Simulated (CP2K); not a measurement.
# N2H3 (hydrazinyl radical) at U-revPBE-D3(BJ)/TZV2P-MOLOPT-PBE-GTH (core potential)

What is the energy change on altering one bond length of N2H3 (hydrazinyl radical) at U-revPBE-D3(BJ)/TZV2P-MOLOPT-PBE-GTH (core potential)? 

Program for the calculation: CP2K 2026.2.

## Step 1: The structure to begin with

N2H3 has 5 atoms, charge 0, and is taken as a doublet. SMILES: `[NH]N`. The shape is that of a PBE0-D4/def2-TZVP optimisation. This is one conformer, not always the lowest.

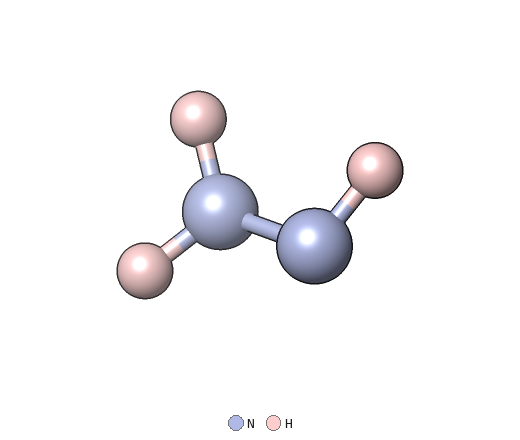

Viewed from a chosen angle; nitrogen light blue, hydrogen pink.

## Step 2: A single-point energy at U-revPBE-D3(BJ)/TZV2P-MOLOPT-PBE-GTH (core potential)

Contents of molecule.xyz:

```xyz
5

N     -0.187600    -0.818050     0.454040
N     -0.128660     0.235610    -0.368450
H      0.759840    -0.951450     0.811270
H     -1.030950     0.592300    -0.640030
H      0.587360     0.941580    -0.256830
```

Contents of job.inp:

```
&FORCE_EVAL
    METHOD QS
    &DFT
        BASIS_SET_FILE_NAME BASIS_MOLOPT_UZH
        POTENTIAL_FILE_NAME POTENTIAL_UZH
        CHARGE 0
        MULTIPLICITY 2
        SPIN_POLARIZED T
        # Quickstep
        &QS
            METHOD GPW
            EPS_DEFAULT 1.0E-10
        &END
        # real-space grids
        &MGRID
            CUTOFF 400
            REL_CUTOFF 50
            NGRIDS 4
        &END
        &POISSON
            PERIODIC NONE
            POISSON_SOLVER MULTIPOLE
        &END
        # SCF settings
        &SCF
            SCF_GUESS ATOMIC
            EPS_SCF 1.0E-06
            MAX_SCF 50
            &OT ON
                MINIMIZER CG
                PRECONDITIONER FULL_ALL
            &END
            &OUTER_SCF
                EPS_SCF 1.0E-06
                MAX_SCF 5
            &END
        &END
        &XC
            &XC_FUNCTIONAL
                &PBE
                    PARAMETRIZATION REVPBE
                &END
            &END
            &VDW_POTENTIAL
                POTENTIAL_TYPE PAIR_POTENTIAL
                &PAIR_POTENTIAL
                    TYPE DFTD3(BJ)
                    PARAMETER_FILE_NAME dftd3.dat
                    REFERENCE_FUNCTIONAL revPBE
                    R_CUTOFF 15
                &END
            &END
        &END
        &PRINT
            &MOMENTS
                PERIODIC F
                REFERENCE COM
                MAX_MOMENT 1
            &END
            &MO_CUBES
                NLUMO 3
                NHOMO -1
                WRITE_CUBE F
            &END
            &HIRSHFELD OFF
            &END
        &END
    &END
    # structure
    &SUBSYS
        &CELL
            ABC [angstrom] 8.8 8.9 8.5
            PERIODIC NONE
        &END
        &TOPOLOGY
            COORD_FILE_NAME molecule.xyz
            COORD_FILE_FORMAT XYZ
            &CENTER_COORDINATES
            &END
        &END
        &KIND N
            BASIS_SET TZV2P-MOLOPT-PBE-GTH-q5
            POTENTIAL GTH-PBE-q5
        &END
        &KIND H
            BASIS_SET TZV2P-MOLOPT-PBE-GTH-q1
            POTENTIAL GTH-PBE-q1
        &END
    &END
&END

&GLOBAL
    PROJECT job
    RUN_TYPE ENERGY
    PRINT_LEVEL MEDIUM
&END
```

Launch:

```sh
$ OMP_NUM_THREADS=1 cp2k.psmp job.inp > job.out
```

What it wrote:

```text
CP2K| version string:                                       CP2K version 2026.2
 CP2K| Input file name                                                   job.inp

 GLOBAL| Basis set file name                                    BASIS_MOLOPT_UZH
 GLOBAL| Potential file name                                       POTENTIAL_UZH
 GLOBAL| Coordinate file name                                       molecule.xyz
 GLOBAL| Method name                                                        CP2K
 GLOBAL| Project name                                                        job
 GLOBAL| Run type                                                         ENERGY
 GLOBAL| FFT library                                                       FFTW3
 GLOBAL| Diagonalization library                                       ScaLAPACK
 GLOBAL| Global print level                                               MEDIUM
 GLOBAL| Total number of message passing processes                             1
 GLOBAL| Number of threads for this process                                    1
 GLOBAL| CPU model name                                                  UNKNOWN

 CELL| Volume [angstrom^3]:                                           665.720000
 CELL| Vector a [angstrom]:       8.800     0.000     0.000   |a| =     8.800000
 CELL| Vector b [angstrom]:       0.000     8.900     0.000   |b| =     8.900000
 CELL| Vector c [angstrom]:       0.000     0.000     8.500   |c| =     8.500000
 CELL| Angle (b,c), alpha [degree]:                                    90.000000
 CELL| Angle (a,c), beta  [degree]:                                    90.000000
 CELL| Angle (a,b), gamma [degree]:                                    90.000000
 CELL| Numerically orthorhombic:                                             YES
 CELL| Periodicity                                                          NONE

 GENERATE|  Preliminary Number of Bonds generated:                             0
 GENERATE|  Achieved consistency in connectivity generation.

 PW_GRID| Information for grid number                                          1
 PW_GRID| Cutoff [a.u.]                                                     40.2
 PW_GRID| spherical cutoff:                                                   NO
 PW_GRID|   Bounds   1              0      49                Points:          50
 PW_GRID|   Bounds   2              0      49                Points:          50
 PW_GRID|   Bounds   3              0      49                Points:          50
 PW_GRID| Volume element (a.u.^3)  0.3594E-01     Volume (a.u.^3)      4492.5013
 PW_GRID| Grid span                                                    HALFSPACE

 DFT| Spin unrestricted (spin-polarized) Kohn-Sham calculation               UKS
 DFT| Multiplicity                                                             2
 DFT| Number of spin states                                                    2
 DFT| Charge                                                                   0
 DFT| Self-interaction correction (SIC)                                       NO
 DFT| Cutoffs: density                                              1.000000E-10
 DFT|          gradient                                             1.000000E-10
 DFT|          tau                                                  1.000000E-10
 DFT|          cutoff_smoothing_range                               0.000000E+00
 DFT| XC density smoothing                                                  NONE
 DFT| XC derivatives                                                          PW

 FUNCTIONAL| PBE:

 vdW POTENTIAL|                                                   Pair Potential
 vdW POTENTIAL|          DFT-D3 (Version 3.1)
 vdW POTENTIAL|          Potential Form: S. Grimme et al, JCP 132: 154104 (2010)
 vdW POTENTIAL|          BJ Damping: S. Grimme et al, JCC 32: 1456 (2011)
 vdW POTENTIAL|          Cutoff Radius [Bohr]:                             28.35
 vdW POTENTIAL|          s6 Scaling Factor:                               1.0000
 vdW POTENTIAL|          a1 Damping Factor:                               0.5238
 vdW POTENTIAL|          s8 Scaling Factor:                               2.3550
 vdW POTENTIAL|          a2 Damping Factor:                               3.5016
 vdW POTENTIAL|          Cutoff for CN calculation:                   0.1000E-05

 QS| Method:                                                                 GPW
 QS| Density plane wave grid type                        NON-SPHERICAL FULLSPACE
 QS| Number of grid levels:                                                    4
 QS| Density cutoff [a.u.]:                                                200.0
 QS| Multi grid cutoff [a.u.]: 1) grid level                               200.0
 QS|                           2) grid level                                66.7
 QS|                           3) grid level                                22.2
 QS|                           4) grid level                                 7.4
 QS| Grid level progression factor:                                          3.0
 QS| Relative density cutoff [a.u.]:                                        25.0
 QS| Interaction thresholds: eps_pgf_orb:                                1.0E-05
 QS|                         eps_filter_matrix:                          0.0E+00
 QS|                         eps_core_charge:                            1.0E-12
 QS|                         eps_rho_gspace:                             1.0E-10
 QS|                         eps_rho_rspace:                             1.0E-10
 QS|                         eps_gvg_rspace:                             1.0E-05
 QS|                         eps_ppl:                                    1.0E-02
[... 147 lines left out ...]
                  Iteration          Convergence                     Energy [au]
[... 10 lines left out ...]
                                        Band Energy ::           -2.055889234957
[... 1 line left out ...]
                                   Potential Energy ::          -16.291341391457
[... 2 lines left out ...]
                                          XC Energy ::           -2.163003654562
[... 1 line left out ...]
                       Total Pseudopotential Energy ::          -22.323521655049
[... 1 line left out ...]
                    Nonlocal Pseudopotential Energy ::            0.949630638034
[... 27 lines left out ...]
 Energy components [Hartree]           Total Energy ::           -0.424114007691
[... 1 line left out ...]
                                     Kinetic Energy ::            0.462903625467
[... 2 lines left out ...]
                                        Core Energy ::           -0.479182004469
[... 1 line left out ...]
                                     Coulomb Energy ::            0.299515837225
[... 1 line left out ...]
                       Local Pseudopotential Energy ::           -0.960851778720
[... 45 lines left out ...]
  Step     Update method      Time    Convergence         Total energy    Change
[... 3 lines left out ...]
  Decoupling Energy:                                               0.0019894083
[... 3 lines left out ...]
  Decoupling Energy:                                               0.0020582959
[... 3 lines left out ...]
  Decoupling Energy:                                               0.0006069176
[... 3 lines left out ...]
  Decoupling Energy:                                               0.0000227075
[... 3 lines left out ...]
  Decoupling Energy:                                               0.0003487708
[... 3 lines left out ...]
  Decoupling Energy:                                               0.0004151261
[... 3 lines left out ...]
  Decoupling Energy:                                               0.0003716114
[... 3 lines left out ...]
  Decoupling Energy:                                               0.0003626806
[... 3 lines left out ...]
  Decoupling Energy:                                               0.0003551023
[... 3 lines left out ...]
  Decoupling Energy:                                               0.0003466846
[... 3 lines left out ...]
  Decoupling Energy:                                               0.0003641267
[... 3 lines left out ...]
  Decoupling Energy:                                               0.0003575059
[... 3 lines left out ...]
  Decoupling Energy:                                               0.0003544023
[... 3 lines left out ...]
  Decoupling Energy:                                               0.0003562999
[... 3 lines left out ...]
  Decoupling Energy:                                               0.0003555630
[... 3 lines left out ...]
  Decoupling Energy:                                               0.0003561624
[... 3 lines left out ...]
  Decoupling Energy:                                               0.0003556821
[... 3 lines left out ...]
  Decoupling Energy:                                               0.0003560201
[... 3 lines left out ...]
  Decoupling Energy:                                               0.0003561098
[... 3 lines left out ...]
  Decoupling Energy:                                               0.0003561590
[... 3 lines left out ...]
  Decoupling Energy:                                               0.0003561841
[... 3 lines left out ...]
  Decoupling Energy:                                               0.0003561253
[... 3 lines left out ...]
  Decoupling Energy:                                               0.0003561683
[... 1 line left out ...]
  Decoupling Energy:                                               0.0003561759
    24 OT CG       0.18E+00    1.3     0.00000114       -21.6459333915 -6.07E-10
  Decoupling Energy:                                               0.0003561737
     - OT LS       0.24E+00    0.7                      -21.6459333917
  Decoupling Energy:                                               0.0003561729
    25 OT CG       0.24E+00    1.3     0.00000073       -21.6459333917 -1.99E-10

  *** SCF run converged in    25 steps ***

  Electronic density on regular grids:        -13.0000000000        0.0000000000
  Core density on regular grids:               12.9999999994       -0.0000000006
  Total charge density on r-space grids:       -0.0000000006
  Total charge density g-space grids:          -0.0000000006

  Overlap energy of the core charge distribution:               0.00000028747132
  Self energy of the core charge distribution:                -53.91393203421735
  Core Hamiltonian energy:                                     16.18273223309116
  Hartree energy:                                              22.25472024528205
  Exchange-correlation energy:                                 -6.16486146388234
  Dispersion energy:                                           -0.00459265949305

  Total energy:                                               -21.64593339174822

  outer SCF iter =    1 RMS gradient =   0.73E-06 energy =        -21.6459333917
  outer SCF loop converged in   1 iterations or   49 steps

  Integrated spin density:                                          1.0000000000
  Integrated absolute spin density:                                 1.0636260417
  Ideal and single determinant S**2 :                    0.750000       0.753445

 !-----------------------------------------------------------------------------!
                     Mulliken Population Analysis

 #  Atom  Element  Kind  Atomic population (alpha,beta) Net charge  Spin moment
       1     N        1         2.921041     2.197651    -0.118692     0.723390
       2     N        1         2.579586     2.324882     0.095532     0.254704
       3     H        2         0.502120     0.498319    -0.000440     0.003801
       4     H        2         0.495728     0.489343     0.014929     0.006386
       5     H        2         0.501525     0.489805     0.008670     0.011720
 # Total charge and spin        7.000000     6.000000     0.000000     1.000000

 !-----------------------------------------------------------------------------!

 ELECTRIC/MAGNETIC MOMENTS
  Reference Point [Bohr]              8.32065539      7.95764018      7.93727706
  Charges
    Electronic=    -13.00000000    Core=    13.00000000    Total=     0.00000000
  Dipoles are based on the traditional operator.
  Dipole moment [Debye]
    X=  0.1089897E+01 Y=  0.2252835E+01 Z= -0.4177808E+00  Total=      2.5372589

  Eigenvalues of the occupied subspace spin            1
 ---------------------------------------------
      -0.90663516     -0.66938314     -0.50216043     -0.42649900
      -0.34054835     -0.24478007     -0.14292955
 Fermi Energy [eV] :   -3.889311

  Eigenvalues of the occupied subspace spin            2
 ---------------------------------------------
      -0.89019952     -0.64792674     -0.49717416     -0.41786022
      -0.29339310     -0.23036242
 Fermi Energy [eV] :   -6.268480

  Using OT eigensolver for additional unoccupied orbitals spin            1
  Lowest Eigenvalues of the unoccupied subspace spin            1
 -----------------------------------------------------
 WARNING : did not converge in ot_eigensolver
 number of iterations          299  exceeded maximum
 current gradient / target gradient   1.1180277148888787E-003  /    1.0000000000000001E-005
       0.02229204      0.05825419      0.09609783

  Using OT eigensolver for additional unoccupied orbitals spin            2
  Lowest Eigenvalues of the unoccupied subspace spin            2
 -----------------------------------------------------
 WARNING : did not converge in ot_eigensolver
 number of iterations          299  exceeded maximum
 current gradient / target gradient   2.8987421126481833E-004  /    1.0000000000000001E-005
      -0.06827368      0.02631687      0.06321407

 HOMO - LUMO gap [eV] :    4.495908
 HOMO - LUMO gap [eV] :    4.410659

 ENERGY| Total FORCE_EVAL ( QS ) energy [hartree]            -21.645933391748219

 MEMORY| Estimated peak process memory [MiB]                                 741

 -------------------------------------------------------------------------------
 ----                             MULTIGRID INFO                            ----
 -------------------------------------------------------------------------------
 count for grid        1:          13245          cutoff [a.u.]          200.00
 count for grid        2:           5073          cutoff [a.u.]           66.67
 count for grid        3:           2955          cutoff [a.u.]           22.22
 count for grid        4:           1887          cutoff [a.u.]            7.41
 total gridlevel count  :          23160

 -------------------------------------------------------------------------------
 -                                                                             -
 -                                T I M I N G                                  -
 -                                                                             -
 -------------------------------------------------------------------------------
 SUBROUTINE                       CALLS  ASD         SELF TIME        TOTAL TIME
                                MAXIMUM       AVERAGE  MAXIMUM  AVERAGE  MAXIMUM
 CP2K                                 1  1.0    0.066    0.066   53.094   53.094
 qs_energies                          1  2.0    0.000    0.000   52.700   52.700
 scf_env_do_scf                       1  3.0    0.000    0.000   49.655   49.655
 scf_env_do_scf_inner_loop           49  4.0    0.004    0.004   48.457   48.457
 qs_ks_update_qs_env                 50  5.0    0.000    0.000   38.940   38.940
 rebuild_ks_matrix                   49  6.0    0.000    0.000   38.935   38.935
 qs_ks_build_kohn_sham_matrix        49  7.0    0.006    0.006   38.935   38.935
 qs_vxc_create                       49  8.0    0.001    0.001   32.679   32.679
 fft_wrap_pw1pw2                   1220 10.1    0.019    0.019   26.745   26.745
 fft_wrap_pw1pw2_200                770 11.7    0.130    0.130   25.753   25.753
 xc_rho_set_and_dset_create          49 10.0    0.478    0.478   23.429   23.429
 xc_vxc_pw_create                    25  9.0    0.311    0.311   21.274   21.274
 fft3d_s                           1221 12.1   16.271   16.271   16.285   16.285
 xc_pw_derive                       444 11.0    0.004    0.004   15.991   15.991
 xc_functional_eval                  49 11.0    0.000    0.000   13.885   13.885
 -------------------------------------------------------------------------------

 -------------------------------------------------------------------------------
```

It took 53 s on 1 thread of Arm Neoverse V1, shared host; peak memory 0.72 GiB.

(Continued in part 2 of 2.)
